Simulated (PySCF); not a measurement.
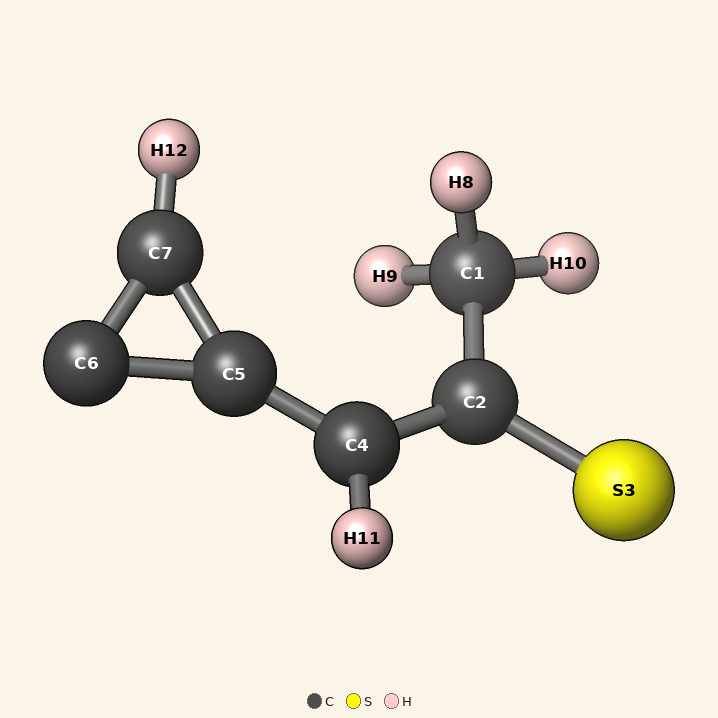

The species is neutral and a spin doublet. The geometry was computed by an optimisation with GFN2-xTB. No frequency run is at hand to confirm it as a minimum. Method: UKS B3LYP, pcH-1 on C H S, non-relativistic (PySCF 2.14.0). The run warned: orbitally degenerate or nearly so: second-order g, spin-orbit hyperfine and D do not apply. Fermi-contact and spin-dipolar terms alone, no spin-orbit part.

Which nucleus has the largest dipolar (anisotropic) hyperfine coupling?

33S at S3: principal values −43.8, −41.1, 84.9 MHz.

List the isotropic and dipolar parts for the nuclei with the largest dipolar parts, one of each equivalent set.

```json
{"atom": "S3", "isotope": "33S", "a_iso (MHz)": "9.5", "dipolar part (MHz)": "−43.8, −41.1, 84.9"}
{"atom": "C6", "isotope": "13C", "a_iso (MHz)": "145.9", "dipolar part (MHz)": "−34.6, −21.1, 55.7"}
{"atom": "C4", "isotope": "13C", "a_iso (MHz)": "25.7", "dipolar part (MHz)": "−26.2, −25.1, 51.3"}
{"atom": "C5", "isotope": "13C", "a_iso (MHz)": "−19.1", "dipolar part (MHz)": "−26.6, −2.8, 29.4"}
{"atom": "C7", "isotope": "13C", "a_iso (MHz)": "1.1", "dipolar part (MHz)": "−16.5, −11.8, 28.3"}
{"atom": "C2", "isotope": "13C", "a_iso (MHz)": "−20.7", "dipolar part (MHz)": "−20.5, 8.1, 12.3"}
{"atom": "H11", "isotope": "1H", "a_iso (MHz)": "−2.6", "dipolar part (MHz)": "−9.0, −2.9, 11.9"}
{"atom": "H12", "isotope": "1H", "a_iso (MHz)": "1.6", "dipolar part (MHz)": "−6.9, −1.7, 8.6"}
```

Run time: the PySCF run behind this (12 atoms in its input) took 54 s of wall time on one thread of Arm Neoverse V1, with a peak memory of 0.83 GiB. The host was shared, so the time is rough.
